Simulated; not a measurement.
```sh
dft run in.yaml --threads 8 --pin off --events-out ev --progress --plain --max-ram 19148MiB
```

```yaml
crystal:
  periodic: [false, false, false]
  atoms:
    - {symbol: Si, position_ang: [-0.953748, 0.975388, 0.109876]}
    - {symbol: H, position_ang: [1.531388, 0.332005, -0.149924]}
    - {symbol: O, position_ang: [-1.012287, -0.410612, 0.993171]}
    - {symbol: Si, position_ang: [0.178727, -1.460516, 1.554028]}
    - {symbol: H, position_ang: [-2.357738, 1.288924, -0.282298]}
    - {symbol: H, position_ang: [-0.296547, 2.137792, 0.765763]}
    - {symbol: H, position_ang: [1.445431, 1.192540, -1.357643]}
    - {symbol: P, position_ang: [0.185846, 0.796639, -1.792672]}
    - {symbol: H, position_ang: [1.209408, -0.768009, 2.373837]}
    - {symbol: H, position_ang: [-0.571561, -2.413354, 2.426401]}
    - {symbol: H, position_ang: [0.795502, -2.228051, 0.435644]}
    - {symbol: H, position_ang: [-0.638844, 1.100148, -2.971702]}
    - {symbol: H, position_ang: [0.484522, -0.543094, -2.104282]}
basis:
  gaussian: {orbitals: def2-SVP}
hamiltonian: {xc: pbe0, dispersion: d4}
phonons: {}
scf: {lower_state_search: off}
```

Geometry: start.

Describe the molecule in this file.

Formula H₉OPSi₂. Judged by distances it falls into 2 fragments: H8OPSi2, H. Coordination, clear cases only: 2 Si tetrahedral; 1 O bent.

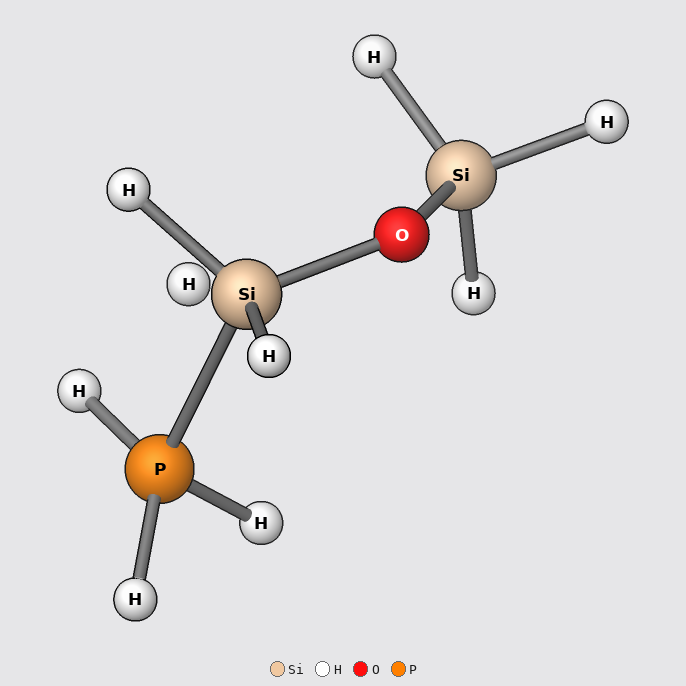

The PBE0-D4/def2-SVP run behind this (13 atoms in its input) took 42 s (wall time) on 8 threads of Arm Neoverse V2. The host was shared, and the program was a development build.
